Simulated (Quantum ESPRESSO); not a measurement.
# Bands of puckered SnSe, 1 layer along high-symmetry lines

Puckered SnSe, 1 layer; a = 4.320 Å and b = 4.263 Å in the plane. These bands were computed with PBE in Quantum ESPRESSO. Dots are the computed points. Zero is the top of the valence band.

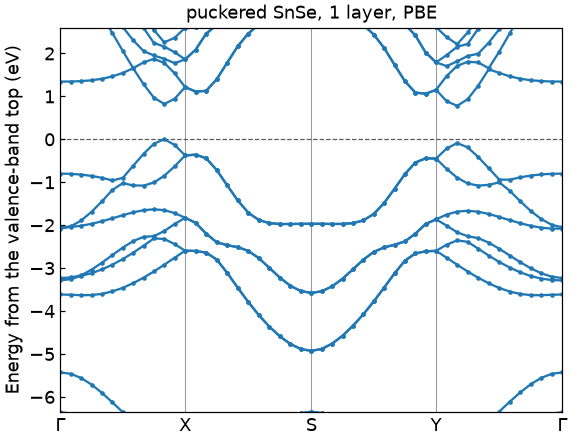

Along this path the valence-band top lies between X and Γ (about 17 % of the way from X) and the conduction-band bottom between Y and Γ (about 17 % of the way from Y). The gap between them is 0.78 eV and indirect; the smallest vertical gap is 0.82 eV, between X and Γ (about 17 % of the way from X). The uppermost set of filled bands, six in number, spans 4.9 eV on these lines. Spin–orbit coupling is left out.

```
point  highest filled (eV)  lowest empty (eV)  difference (eV)
    Γ                −0.80               1.34             2.14
    X                −0.38               1.21             1.59
    S                −1.97               3.16             5.12
    Y                −0.45               1.15             1.60
```

Some of these levels lie outside the frame of the plot.

Wall times in the study that this comes from, which may hold more runs than are used here (Quantum ESPRESSO's pw.x, PBE, SnSe, 4 atoms, cutoff 40 Ry), all on 4 MPI ranks of Arm Neoverse V1, shared host:

| run | k-mesh | wall time |
| --- | --- | --- |
| SCF | 8×8×1 | 56 s |
| bands at fixed density | – | 98 s |

Each time is that of one step. Some steps read the files of earlier runs, which need not all be listed here.

[This study's Quantum ESPRESSO runs used version 7.5.]
